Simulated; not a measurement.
Na: single-point calculation

System: Na (2 atoms in the cell).
Method: DFT, PBEsol, plane waves, PAW.

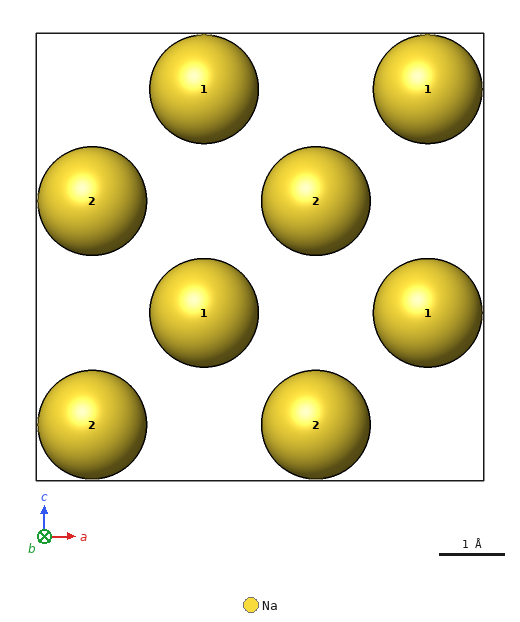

**Figure 1.** The structure as given in the input (spheres-only view of the cell 4 times as large as that of the calculation, set on its symmetry axes, along the b axis; atoms are numbered from 1 in the order of the input). An atom can appear more than once, as a periodic image.

The input
```yaml
crystal:
  lattice:
    - [0.0, 3.4432780124, 3.4432780124]
    - [3.4432780124, 0.0, 3.4432780124]
    - [3.4432780124, 3.4432780124, 0.0]
  atoms:
    - { symbol: Na, position: [-0.125, -0.125, -0.125], spin: 2.0 }
    - { symbol: Na, position: [0.125, 0.125, 0.125] }
kpoints:
  mp_grid: { grid: [9, 9, 9] }
scf:
  occupations: { method: fermi_dirac, width: 0.08 }
  max_iter: 100
hamiltonian:
  xc: pbesol
  pseudopotentials: { kind: paw }
output:
  forces: true
  stress: true
  eigenvalues: true
  populations: true
```

Run on 1 thread of Arm Neoverse N1, 98 GiB of memory available, shared host.

Run as:
```bash
dft run input.yaml --threads 1 --pin off --max-ram 2048MiB --backend cpu --events-out ev --progress --plain --runs-dir out
```

What the program printed
```
Error: inconsistent input (magnetization.spin_polarized): false but per-atom `spin:`, `per_species`, `initial_magnetization`, `magnetic_field`, or `spin_locking` is set
```

Outcome

- outcome: refused by the program
- space group (tolerance 0.01 Å): Fd-3m (227)

This input holds a deliberate fault: a moment without spin polarisation (`magnetization` and `crystal.atoms[0].spin`). The program refused the input: “inconsistent input (magnetization.spin_polarized): false but per-atom `spin:`, `per_species`, `initial_magnetization`, `magnetic_field`, or `spin_locking` is set”

The run behind this (2 atoms in its input) lasted 0.04 s of wall time on one thread of Arm Neoverse N1. The machine was shared, so the time is rough. The program was a development build.
